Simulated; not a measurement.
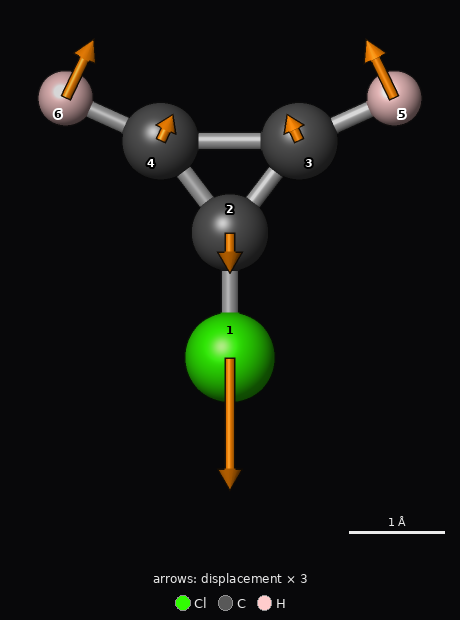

A relaxation of C3H2Cl (charge +1). The starting structure is drawn; orange arrows show the displacements, 3 times their true length. The two geometries are superimposed by the best rigid fit.

Style: ball-and-stick. Shown face on.



Theory: RKS PBE-D4/def2-SVP. (force threshold 0.03 eV/Å; at most 250 steps)

### Which element moves most?

Chlorine: up to 0.47 Å, against 0.23 Å for hydrogen.

### What happened in the run?

Over 5 geometry steps the energy falls by 628.1 kJ/mol. The largest force component goes from 23 to 0.024 eV/Å. The largest move after the best rigid fit is that of Cl1, 0.47 Å. By element the largest moves are Cl 0.47 Å, H 0.23 Å, C 0.15 Å. Among the contacts that change: Cl1–C3 2.391 → 2.927 Å, Cl1–C2 1.314 → 1.638 Å, C2–C3 1.209 → 1.389 Å, C3–C4 1.463 → 1.373 Å. Bond angles that change, for instance: C3–C2–C4 74.5° → 59.3°, C2–C3–C4 52.8° → 60.4°, Cl1–C2–C3 142.8° → 150.4°.

Timing: a run of the calculation behind this (6 atoms in its input) took 5.5 s (wall time) on 2 threads of Arm Neoverse V2. Launch command: `dft run in.yaml --threads 2 --pin off --events-out ev --progress --plain --max-ram 4352MiB`. The host was shared, so the time is rough. The program was a development build.
